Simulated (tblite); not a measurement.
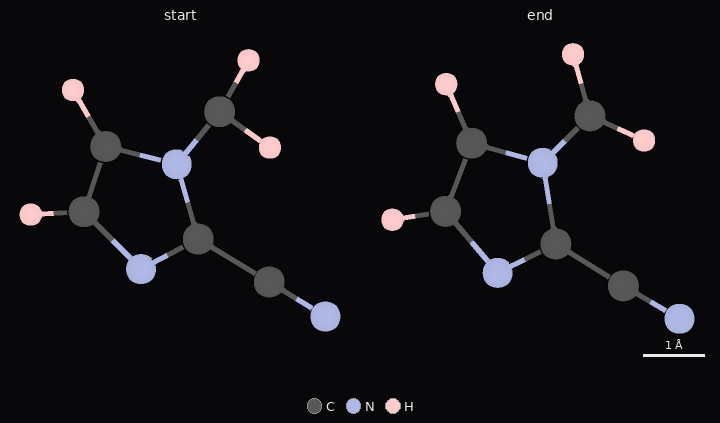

The structure of C5H4N3 (multiplicity 2) before (left) and after (right) a relaxation, at one scale.

The picture is a ball-and-stick view, seen at a tilt.

Level of theory: GFN2-xTB geometry optimisation, gas phase in tblite. 

Q: Describe what moved and what it gained.

A: The energy falls by 94.5 kJ/mol in 48 geometry steps. The atom that moves furthest after the best rigid fit is an H atom (0.77 Å). By element the largest moves are H 0.77 Å, C 0.28 Å, N 0.12 Å. Near-neighbour distances that change, for instance: C–N 1.438 → 1.330 Å, C–N 1.338 → 1.402 Å, C–N 1.366 → 1.315 Å, C–C 1.446 → 1.397 Å. Bond angles that change, for instance: H–C–H 105.8° → 121.4°, N–C–H 106.6° → 119.2°, N–C–H 128.7° → 120.6°. Cost: 0.35 s on 1 thread of Arm Neoverse N1 (shared host).
